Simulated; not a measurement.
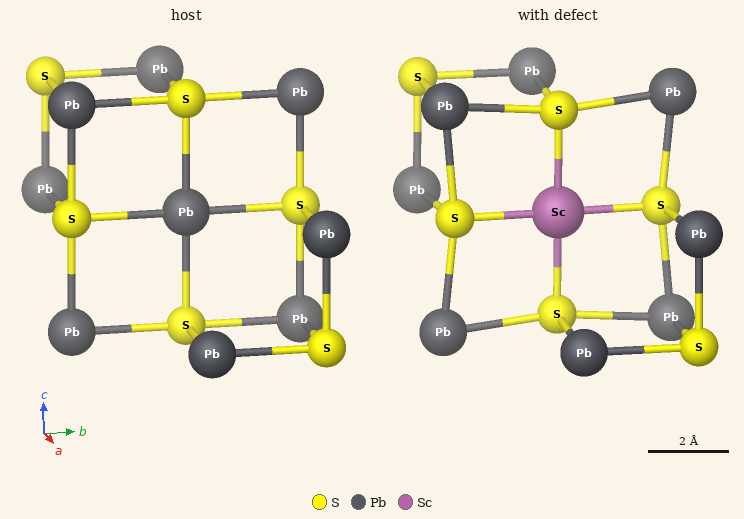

Left: perfect PbS. Right: the same region with one point defect, after relaxing the atoms in a supercell of 64 sites. The picture is a ball-and-stick view of the atoms within 5.4 Å of one point, in a slice 5.0 Å thick across the line of sight, seen slightly off an axis.

Level of theory: DFT, PBEsol, PAW, plane waves. Set-up: plane-wave cutoff 420 eV; k-point mesh 1 × 1 × 1; mesh shifted by (0.25, 0.25, 0.25); collinear spin. Fermi-Dirac smearing of 0.01 eV. A uniform background neutralises the charged cell. The axes drawn are those of the host's conventional cell.

### What kind of defect was made?

A lead atom is replaced by scandium.

The charge state of the cell is −1.

### What does the relaxation do around it?

In the host the Pb atom has 6 S at 2.95 Å; the Sc atom ends with 6 S at 2.64 to 2.67 Å. Of the host's atoms, a sulfur atom moves furthest from its site, by 0.31 Å. The cell ends without a net magnetic moment.

Limits of the set-up: the cell is charged, on a uniform background, and energies carry no finite-size correction.

Run time: the PBEsol relaxation behind this (64 atoms in its input) needed 20 s of wall time on one NVIDIA GB200 GPU, with 8 threads of Arm Neoverse V2. The machine was shared with other jobs. The program was a development build.
